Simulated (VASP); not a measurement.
**Potential calculation, with input and output: Co (part 1 of 2)**

Co (2 atoms in the cell), computed with Kohn-Sham DFT of a periodic cell, PBE, VASP PAW PBE potentials, recommended, spin-polarised (VASP 6.6.1).

The structure was built on a prototype by a generator; it need not be a known phase.

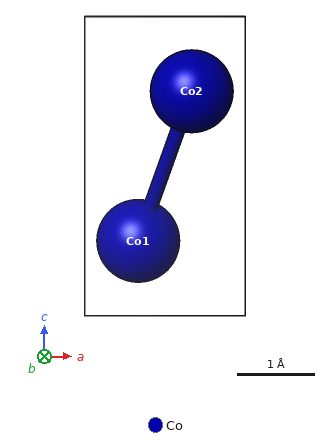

**Figure 1.** The input geometry (ball-and-stick view of the cell of the calculation, along the b axis; atoms are numbered from 1 in the order of the input).

### INCAR
```
SYSTEM = Co
PREC = Accurate
ENCUT = 230
EDIFF = 1E-6
ISMEAR = 1
SIGMA = 0.1
LREAL = .False.
LASPH = .True.
NELM = 150
ALGO = Normal
ISIF = 2
LWAVE = .False.
LCHARG = .True.
ISPIN = 2
MAGMOM = 1.8 1.8
LORBIT = 11
LMAXMIX = 4
GGA = PE
LVHAR = .True.
```

### KPOINTS
```
regular mesh
0
Gamma
  20 20 10
  0 0 0
```

### POSCAR
```
Co                                      
1.0
    2.4155164547     -0.0000000000      0.0000000000
   -1.2077582274      2.0918986099      0.0000000000
    0.0000000000     -0.0000000000      3.8981114774
  Co            
     2
Direct
     0.3333333300000021    0.6666666699999979    0.2500000000000000
     0.6666666699999979    0.3333333300000021    0.7500000000000000
```

Command:
```bash
cat potpaw_PBE.64/Co/POTCAR > POTCAR
mpirun -np 1 vasp_std > vasp.out
```

### OSZICAR
```
N       E                     dE             d eps       ncg     rms          rms(c)
DAV:   1     0.385673444482E+02    0.38567E+02   -0.49795E+03 16732   0.794E+02
DAV:   2    -0.151907504938E+02   -0.53758E+02   -0.49618E+02 16190   0.174E+02
DAV:   3    -0.159448225294E+02   -0.75407E+00   -0.74764E+00 19487   0.257E+01
DAV:   4    -0.159518318579E+02   -0.70093E-02   -0.70089E-02 18410   0.213E+00
DAV:   5    -0.159520213908E+02   -0.18953E-03   -0.18953E-03 19445   0.349E-01    0.169E+01
DAV:   6    -0.139864588632E+02    0.19656E+01   -0.11243E+01 17023   0.553E+01    0.501E+00
DAV:   7    -0.137705182594E+02    0.21594E+00   -0.10686E+00 17464   0.163E+01    0.355E+00
DAV:   8    -0.137492199503E+02    0.21298E-01   -0.12807E-02 20129   0.121E+00    0.193E+00
DAV:   9    -0.137373808717E+02    0.11839E-01   -0.22849E-03 22236   0.708E-01    0.518E-01
DAV:  10    -0.137376720740E+02   -0.29120E-03   -0.14211E-03 19950   0.507E-01    0.615E-02
DAV:  11    -0.137378872197E+02   -0.21515E-03   -0.46727E-05 17410   0.810E-02    0.220E-02
DAV:  12    -0.137378161984E+02    0.71021E-04   -0.33488E-06 18378   0.182E-02    0.101E-02
DAV:  13    -0.137378189700E+02   -0.27716E-05   -0.87189E-07  9397   0.123E-02    0.703E-03
DAV:  14    -0.137378179463E+02    0.10238E-05   -0.28001E-07  8571   0.623E-03    0.275E-03
DAV:  15    -0.137378190591E+02   -0.11128E-05   -0.54258E-08  8396   0.311E-03    0.105E-03
DAV:  16    -0.137378181732E+02    0.88590E-06   -0.89680E-09  8326   0.109E-03
   1 F= -.13737818E+02 E0= -.13737689E+02  d E =-.386911E-03  mag=     3.0768
```

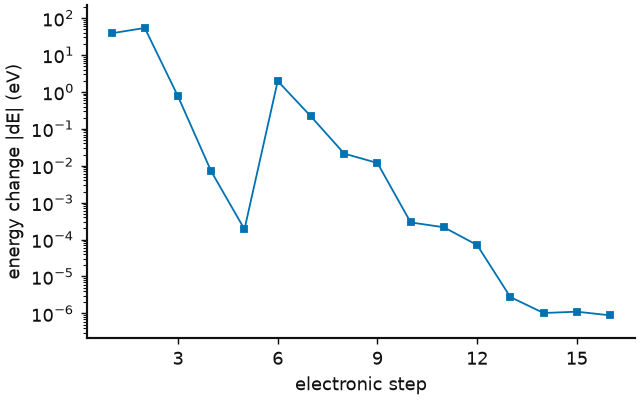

**Figure 2.** Convergence of the self-consistent field: energy change |dE| against the electronic step. It takes 16 electronic steps. The density is held fixed in the first few steps, and dE rises again when its update begins.

### Parts of OUTCAR
```
SYSTEM = Co
   PREC = Accurate
   ENCUT = 230
   EDIFF = 1E-6
   ISMEAR = 1
   LREAL = .False.
   LASPH = .True.
   NELM = 150
   ISIF = 2
   ISPIN = 2
   LORBIT = 11
   GGA = PE

 ion  position               nearest neighbor table
   1  0.333  0.667  0.250-   2 2.40   2 2.40   2 2.40   2 2.40   2 2.40   2 2.40
   2  0.667  0.333  0.750-   1 2.40   1 2.40   1 2.40   1 2.40   1 2.40   1 2.40

  LATTYP: Found a hexagonal cell.
 ALAT       =     2.4155164547
 C/A-ratio  =     1.6137797239

  Lattice vectors:

 A1 = (   2.4155164547,   0.0000000000,   0.0000000000)
 A2 = (  -1.2077582274,   2.0918986099,   0.0000000000)
 A3 = (   0.0000000000,   0.0000000000,   3.8981114774)

Analysis of symmetry for initial positions (statically):
=====================================================================
 Subroutine PRICEL returns:
 Original cell was already a primitive cell.

 Routine SETGRP: Setting up the symmetry group for a
 hexagonal supercell.

 Subroutine GETGRP returns: Found 24 space group operations
 (whereof 12 operations were pure point group operations)
 out of a pool of 24 trial point group operations.

The static configuration has the point symmetry D_3d.
 The point group associated with its full space group is D_6h.

Analysis of symmetry for dynamics (positions and initial velocities):
=====================================================================
 Subroutine PRICEL returns:
 Original cell was already a primitive cell.

 Routine SETGRP: Setting up the symmetry group for a
 hexagonal supercell.

 Subroutine GETGRP returns: Found 24 space group operations
 (whereof 12 operations were pure point group operations)
 out of a pool of 24 trial point group operations.

The dynamic configuration has the point symmetry D_3d.
 The point group associated with its full space group is D_6h.

Analysis of structural, dynamic, and magnetic symmetry:
=====================================================================
 Subroutine PRICEL returns:
 Original cell was already a primitive cell.

 Routine SETGRP: Setting up the symmetry group for a
 hexagonal supercell.

 Subroutine GETGRP returns: Found 24 space group operations
 (whereof 12 operations were pure point group operations)
 out of a pool of 24 trial point group operations.

The overall configuration has the point symmetry D_3d.
 The point group associated with its full space group is D_6h.

 Subroutine INISYM returns: Found 24 space group operations
 (whereof 12 operations are pure point group operations),
 and found     1 'primitive' translations

----------------------------------------------------------------------------------------

                                     Primitive cell

  volume of cell :      19.6972

  direct lattice vectors                    reciprocal lattice vectors
     2.415516455  0.000000000  0.000000000     0.413990142  0.239017320  0.000000000
    -1.207758227  2.091898610  0.000000000     0.000000000  0.478034641  0.000000000
     0.000000000  0.000000000  3.898111477     0.000000000  0.000000000  0.256534480

  length of vectors
     2.415516455  2.415516452  3.898111477     0.478034640  0.478034641  0.256534480

  position of ions in fractional coordinates (direct lattice)
     0.333333330  0.666666670  0.250000000
     0.666666670  0.333333330  0.750000000

  ion indices of the primitive-cell ions
   primitive index   ion index
                 1           1
                 2           2

----------------------------------------------------------------------------------------

 KPOINTS: regular mesh

Automatic generation of k-mesh.
 Grid dimensions read from file:
 generate k-points for:   20   20   10

 Generating k-lattice:

  Cartesian coordinates                     Fractional coordinates (reciprocal lattice)
     0.020699507  0.011950866  0.000000000     0.050000000  0.000000000  0.000000000
     0.000000000  0.023901732  0.000000000     0.000000000  0.050000000  0.000000000
     0.000000000  0.000000000  0.025653448     0.000000000  0.000000000  0.100000000

  Length of vectors
     0.023901732  0.023901732  0.025653448

  Shift w.r.t. Gamma in fractional coordinates (k-lattice)
     0.000000000  0.000000000  0.000000000

 Subroutine IBZKPT returns following result:
 ===========================================

 Found    264 irreducible k-points:

 Following reciprocal coordinates:
            Coordinates               Weight
  0.000000  0.000000  0.000000      1.000000
  0.050000 -0.000000  0.000000      6.000000
  0.100000 -0.000000  0.000000      6.000000
  0.150000 -0.000000  0.000000      6.000000
  0.200000 -0.000000  0.000000      6.000000
  0.250000  0.000000  0.000000      6.000000
  0.300000 -0.000000  0.000000      6.000000
  0.350000 -0.000000  0.000000      6.000000
  0.400000 -0.000000  0.000000      6.000000
  0.450000 -0.000000  0.000000      6.000000
  0.500000  0.000000  0.000000      3.000000
  0.050000  0.050000  0.000000      6.000000
  0.100000  0.050000  0.000000     12.000000
  0.150000  0.050000  0.000000     12.000000
  0.200000  0.050000  0.000000     12.000000
  0.250000  0.050000  0.000000     12.000000
  0.300000  0.050000  0.000000     12.000000
  0.350000  0.050000  0.000000     12.000000
  0.400000  0.050000  0.000000     12.000000
  0.450000  0.050000  0.000000     12.000000
  0.100000  0.100000  0.000000      6.000000
  0.150000  0.100000  0.000000     12.000000
  0.200000  0.100000  0.000000     12.000000
  0.250000  0.100000  0.000000     12.000000
 [... further k-points ...]
   k-points           NKPTS =    264   k-points in BZ     NKDIM =    264   number of bands    NBANDS=     15
   number of dos      NEDOS =    301   number of ions     NIONS =      2
   total plane-waves  NPLWV =   2880
   dimension x,y,z NGX =    12 NGY =   12 NGZ =   20
   dimension x,y,z NGXF=    24 NGYF=   24 NGZF=   40
   ions per type =               2
   NGX,Y,Z   is equivalent  to a cutoff of   8.26,  8.26,  8.53 a.u.
   NGXF,Y,Z  is equivalent  to a cutoff of  16.52, 16.52, 17.06 a.u.
 SYSTEM =  Co
   PREC   = accura    normal or accurate (medium, high low for compatibility)
   ISTART =      0    job   : 0-new  1-cont  2-samecut
   ICHARG =      2    charge: 1-file 2-atom 10-const
   ISPIN  =      2    spin polarized calculation?
   LNONCOLLINEAR =      F non collinear calculations
   LSORBIT =      F    spin-orbit coupling
   LASPH  =      T    aspherical Exc in radial PAW
   ENCUT  =  230.0 eV  16.90 Ry    4.11 a.u.   2.99  2.99  4.82*2*pi/ulx,y,z
   NELM   =    150;   NELMIN=  2; NELMDL= -5     # of ELM steps
   EDIFF  = 0.1E-05   stopping-criterion for ELM
   LREAL  =      F    real-space projection
   EDIFFG = 0.1E-04   stopping-criterion for IOM
   NSW    =      0    number of steps for IOM
   IBRION =     -1    ionic relax: 0-MD 1-quasi-New 2-CG
   NFREE  =      0    steps in history (QN), initial steepest desc. (CG)
   ISIF   =      2    stress and relaxation
   ISYM   =      2    0-nonsym 1-usesym 2-fastsym
   POTIM  = 0.5000    time-step for ionic-motion
   TEBEG  =    0.0;   TEEND  =   0.0 temperature during run
   PSTRESS=    0.0 pullay stress
   NELECT =      18.0000    total number of electrons
   NUPDOWN=      -1.0000    fix difference up-down
   EMIN   =  10.00;   EMAX   =-10.00  energy-range for DOS
   EFERMI =   0.00;   METHOD = LEGACY
   ISMEAR =     1;   SIGMA  =   0.10  broadening in eV -4-tet -1-fermi 0-gaus
   EFERMI_NEDOS =   21; number of points for ismear=-14 and -15
   IALGO  =     38    algorithm
   IMIX   =      4    mixing-type and parameters
     AMIX     =   0.40;   BMIX     =  1.00
     AMIX_MAG =   1.60;   BMIX_MAG =  1.00
  volume/ion in A,a.u.               =       9.85        66.46
  Fermi-wavevector in a.u.,A,eV,Ry     =   1.588659  3.002130 34.338895  2.523838
  Thomas-Fermi vector in A             =   2.687629
   LORBIT       =     11    0 simple, 1 ext, 2 COOP (PROOUT), +10 PAW based schemes
   GGA     = PE    functional components
   LHFCALC =     F    Hartree Fock is set to
   AEXX    =    0.0000 exact exchange contribution
   IVDW    =     0    specifies the selected vdW correction
   LEPSILON=     F    determine dielectric tensor
   LRPA    =     F    only Hartree local field effects (RPA)
 spin polarized calculation
 Methfessel and Paxton  Order N= 1 SIGMA  =   0.10
  energy-cutoff  :      230.00
  volume of cell :       19.70
 maximum number of plane-waves:       166
 NGX is ok and might be reduce to    12
   NGX =  5   NGY =  5   NGZ =  9

 number of electron      17.9999964 magnetization       3.0768252

 Free energy of the ion-electron system (eV)
  ---------------------------------------------------
  ext. energy  EPLUGINS =         0.00000000
  ---------------------------------------------------
  free energy    TOTEN  =       -13.73781817 eV

  energy without entropy =      -13.73743126  energy(sigma->0) =      -13.73768920

 E-fermi :  11.5826     XC(G=0): -13.9736     alpha+bet :-19.5301
```

The VASP run behind this (2 atoms in its input) took 31 s (wall time) on one MPI rank of Intel Xeon Platinum 8375C (Ice Lake). The host was shared, so the time is rough.
